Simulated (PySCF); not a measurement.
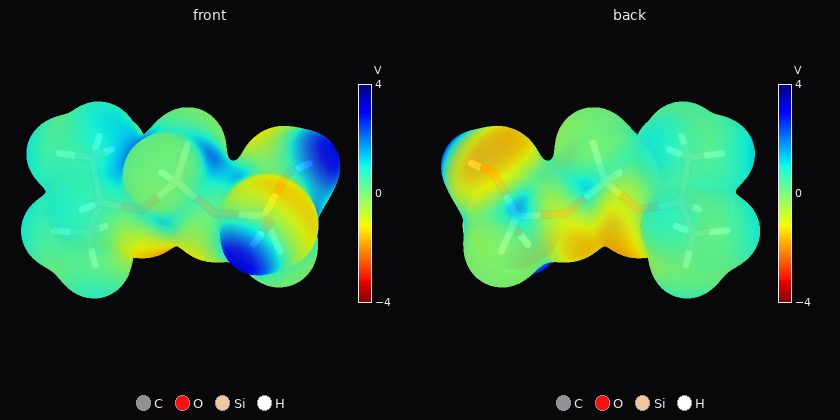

Figure 1: C3H12O4Si2 (SMILES CC(C)O[SiH2]O[SiH](O)O). The electrostatic potential painted on the density surface at 0.004 e/bohr³, seen from the front and from behind; red is negative and blue positive.

Geometry: GFN2-xTB.

Theory: PBE0/pcSseg-1, SCF density, gas phase, non-relativistic (PySCF 2.14.0).

Input file:

```
{"job": {"kind": "nmr", "xc": "PBE0", "basis": "pcSseg-1"}, "charge": 0, "multiplicity": 1}
C     -2.942258    -1.085411     0.262229
C     -2.045711     0.119357     0.540164
C     -2.429628     1.304362    -0.338511
O     -0.719257    -0.276738     0.336604
Si     0.624769     0.587620     0.158576
O      1.736277    -0.578298     0.166102
Si     3.304655    -0.856472    -0.078966
O      3.856506     0.070156    -1.282284
O      4.200261    -0.471017     1.225984
H     -3.977394    -0.848478     0.492540
H     -2.625372    -1.928225     0.870322
H     -2.862700    -1.366230    -0.784901
H     -2.150826     0.415087     1.595905
H     -3.479431     1.548916    -0.199483
H     -2.255946     1.054594    -1.381674
H     -1.823389     2.169011    -0.083119
H      0.858674     1.481390     1.299736
H      0.681143     1.319221    -1.104606
H      3.367544    -2.270414    -0.396764
H      4.748183     0.403260    -1.229225
H      3.924980    -0.774747     2.085601
```

Launched as:

```sh
OMP_NUM_THREADS=1 python probes_run.py task.json out
```

**Describe the electrostatic potential map.**

The most negative region (about −1.7 V) lies over O4 and O8, the most positive (about +3.2 V) over H20 and H21.

**What dipole moment does the calculation give?**

Its dipole moment is 1.66 D.

The PBE0/pcSseg-1 NMR shielding run behind this (21 atoms in its input) took 1.9 min of wall time on one thread of Arm Neoverse N1, with a peak memory of 1.1 GiB. The host was shared, so the time is rough.
